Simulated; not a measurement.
# LiF in AlN: predicting the transmission of holes through a thicker layer

Set-up. Plane waves with PAW datasets, PBE. A layer of LiF (rock salt 001) is set into AlN (rock salt 001), which serves as both leads, on a net of side 2.878 Å (strains of 0.0 % for the lead and 0.0 % for the layer, against typed lattice constants near PBE's), with spacings from relaxations of each crystal; the joins are as laid, not relaxed. T is the transmission of one spin for holes 0.15 eV into the lead's valence band (from the first grid energy with a channel), at the zone centre across the current, summed over the channels open there; d is the cell's length less the lead's stretch. The valence offset, layer less lead, is −5.81 eV between the band edges, whatever their valley.

Runs in hand:

```
stack (planes)  d (Å)        T
 AlN 9 / LiF 1   2.03    0.054
 AlN 9 / LiF 3   6.10  6.70e−5
 AlN 9 / LiF 4   8.13  2.73e−6
```

**Question.** A further stack, AlN 9 / LiF 6, has d = 12.20 Å. Fit T ∝ exp(−βd) to the rows shown and predict its T.

A: Take y = ln T: −2.92, −9.61 and −12.81. The means are d = 5.42 Å and y = −8.45; Σ(Δd Δy) = −31.36 and Σ(Δd)² = 19.30, so the slope is −1.625 Å⁻¹ (β = 1.625 Å⁻¹). At d = 12.20 Å, y = −8.45 − 1.625 × 6.78 = −19.47, or T = 3.52e−9.

**The withheld run.** The run gave T = 4.67e−9. The prediction is 0.753 times that, too low by 25 %. Step by step the slopes are 1.64, 1.58 and 1.57 Å⁻¹, falling with thickness. How much of this is a real bend and how much error of the rows wasn't traced.

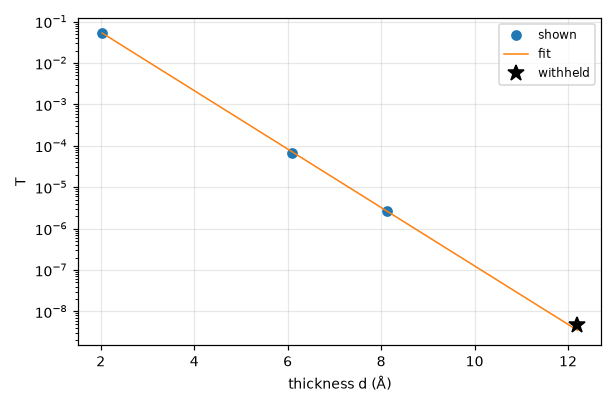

Fit and withheld run.

**Limits.** The energy is tied to a grid of 0.1 eV, and to each cell's own Fermi level, so its depth in the band drifts by up to a step between stacks, which bends ln T. Semilocal functionals make gaps too small, often by an eV or more, which enters masses, offsets and β. No spin-orbit coupling. Series are chosen for lead steps under 40 meV (30 for wells), a barrier that blocks and a steady trend in the rows shown; the data set holds 236 series of this kind, and not all pass.

Wall times in the study that this comes from, which may hold more runs than are used here (PBE), all on 4 threads of AMD EPYC 7R43 (Zen 3), shared host:

| run | formula | atoms | k-mesh | cutoff | runs | wall time |
| --- | --- | --- | --- | --- | --- | --- |
| cell relaxation | LiF | 4 | 8×8×6 | 420 eV | 1 | 4.6 s |
| SCF and bands | LiF | 4 | 8×8×6 | 420 eV | 1 | 2.6 s |
| cell relaxation | AlN | 4 | 8×8×6 | 420 eV | 1 | 2.7 s |
| SCF and bands | AlN | 4 | 8×8×6 | 420 eV | 1 | 2.2 s |
| SCF and transmission | LiAl9N9F | 20 | 8×8×1 | 420 eV | 1 | 8.8 s |
| SCF and transmission | LiAl3N3F | 24 | 8×8×1 | 420 eV | 1 | 14 s |
| SCF and transmission | Li4Al9N9F4 | 26 | 8×8×1 | 420 eV | 1 | 17 s |
| SCF, transmission and DOS | Li2Al3N3F2 | 30 | 8×8×1 | 420 eV | 2 | 18 to 26 s each |
| align-bands (post-processing) | Li2Al3N3F2 | 30 | – | – | 1 | 0.21 s |
| relaxation of atoms | Li2Al3N3F2 | 30 | 8×8×1 | 420 eV | 1 | 59 s |

[Logs are printed without paths, hosts, clocks, repeated set-up lines and the standing remarks that a program may print on its own settings, such as how far it seeks lower states.]
